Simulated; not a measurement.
# Electron bands of MoSeS under strain

A single layer of MoSeS with a hexagonal cell, 3.2 Å from its lowest to its highest nuclei, a = 3.252 Å in the plane. Computed with PBE (a plane-wave cutoff of 420 eV and 12 × 12 × 1 k-points). Changes of the cell edges count from the unstrained cell. Each panel has its zero at its own valence-band top.

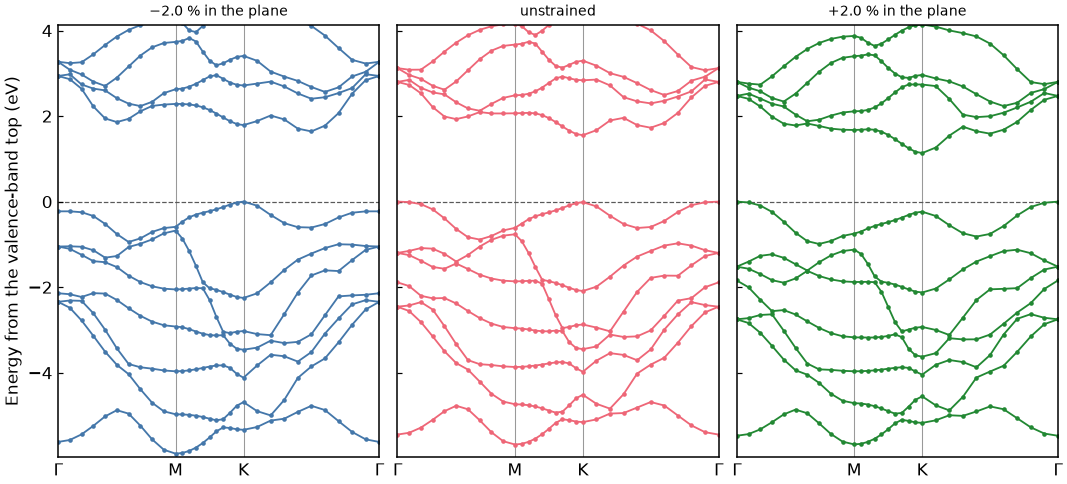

| cell | gap on the path (eV) | smallest vertical gap (eV) | valence top | conduction bottom |
| --- | --- | --- | --- | --- |
| −2.0 % in the plane | 1.64 | 1.79 | K | between K and Γ (about 50 % of the way from K) |
| unstrained | 1.55 | 1.57 | Γ | K |
| +2.0 % in the plane | 1.13 | 1.37 | Γ | K |

The gap on this path is largest at −2.0 % in the plane, 1.64 eV, and smallest at +2.0 % in the plane, 1.13 eV. PBE as a rule gives too small a gap, so the measured one is probably larger. Spin–orbit coupling isn't included.

Wall times of the underlying runs (SCF and bands, PBE, MoSeS, 3 atoms, k-mesh 12×12×1, cutoff 420 eV): 3 runs, 30 to 35 s each, on 16 threads of Arm Neoverse V1, shared host.
